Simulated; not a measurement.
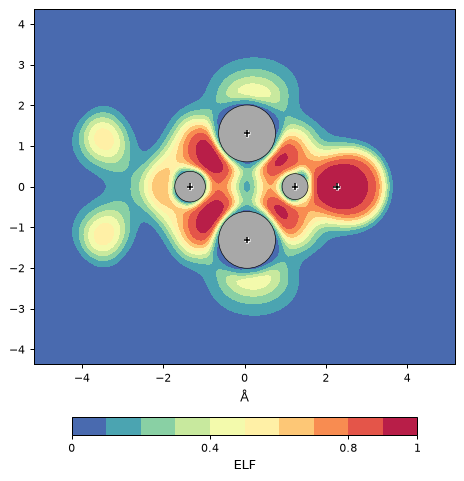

The ELF on a plane through atoms (crosses mark nuclei in the plane; grey discs cover the cores).

These are results of isolated molecule in a Gaussian basis; Kohn-Sham density functional theory, functional PBE0, not measurements.

Candidates:
A. C2H10OSi2
B. C2H7ClGeO
C. C2H9NSi2

Question: Which system is this?

Answer: Candidate C: C2H9NSi2 on the plane of atoms Si5, N3 and H12, which holds C, N, Si and H. Si–N (1.76 Å): the ELF peaks at about 0.90 between the atoms: a polar covalent bond. C–Si (1.92 Å): the ELF peaks at about 0.95 between the atoms; a shared electron pair.

Cost: 3 timed runs behind this (inputs of 12 to 15 atoms) took 6.3 to 11 s of wall time each, on 2 threads of Intel Xeon at 2.7 GHz. The hosts were shared with other jobs. The program was a development build.
